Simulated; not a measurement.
**GeH2 (SMILES [GeH2]): the energy, rung by rung**

GeH2 has 3 atoms, charge 0, and is taken as a singlet. SMILES: `[GeH2]`. The shape is that of a PBE0-D4/def2-TZVP optimisation.

```xyz
3

Ge   -0.5701    0.4051   -0.2637
H     0.7830    0.7436    0.5090
H    -0.2129   -1.1487   -0.2453
```

Quantity: the energy change with the Ge1–H3 bond stretched from 1.594 to 2.392 Å, in eV. The values are calculated.

```tsv
level	kind	program	value (eV)	less FCI/STO-3G	CPU time (all runs)
HF/STO-3G (restricted)	Hartree–Fock	unnamed code	3.90	+1.26	0.31 s
revPBE/STO-3G (restricted)	GGA	unnamed code	2.90	+0.26	3.6 s
B3LYP/STO-3G (restricted)	global hybrid	unnamed code	3.15	+0.51	1.9 s
PBE0/STO-3G (restricted)	global hybrid	unnamed code	3.25	+0.61	1.6 s
CAM-B3LYP/STO-3G (restricted)	range-separated hybrid	unnamed code	3.42	+0.78	4.8 s
wB97M-V/STO-3G (restricted)	range-separated hybrid	unnamed code	3.42	+0.78	18 s
BCCD(T)/STO-3G (restricted)	coupled cluster or CI	unnamed code	2.64	0.00	0.65 s
CCSDT/STO-3G (restricted)	coupled cluster or CI	unnamed code	2.64	0.00	0.92 s
FCI/STO-3G	exact in the basis	unnamed code	2.64	0.00	0.91 s
```

FCI/STO-3G is exact within its basis and frozen core, so for wave-function methods in that basis the difference is their error; functionals converge differently with the basis, so for them it is only a difference. A spin-restricted reference rises too steeply as a bond breaks; here HF/STO-3G, B3LYP/STO-3G, PBE0/STO-3G, CAM-B3LYP/STO-3G, wB97M-V/STO-3G lie well above the multireference or unrestricted value. All-electron rows without a relativistic Hamiltonian named are non-relativistic. The first shape isn't each level's own minimum. The values span 2.64 to 3.90 eV. All rows use very small basis sets, so none should be taken for the real molecule's value. In the correlated wave-function rows the outer d shell of Ge is correlated, in sets not made for it. In so small a basis fixed costs decide the times, and correlated methods can beat functionals. Times are those of the runs behind each value, whatever else they computed, on shared processors: orders of magnitude only.

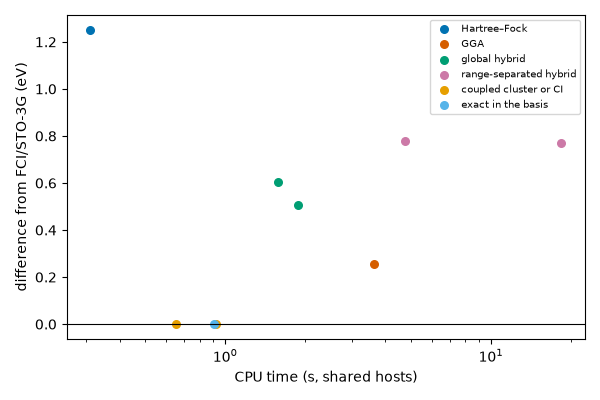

Difference from FCI/STO-3G against processor time, one point a level.

Hardware used for the timed run behind this: one thread of AMD EPYC 7R43 (Zen 3). The host was shared with other jobs. The program was a development build.
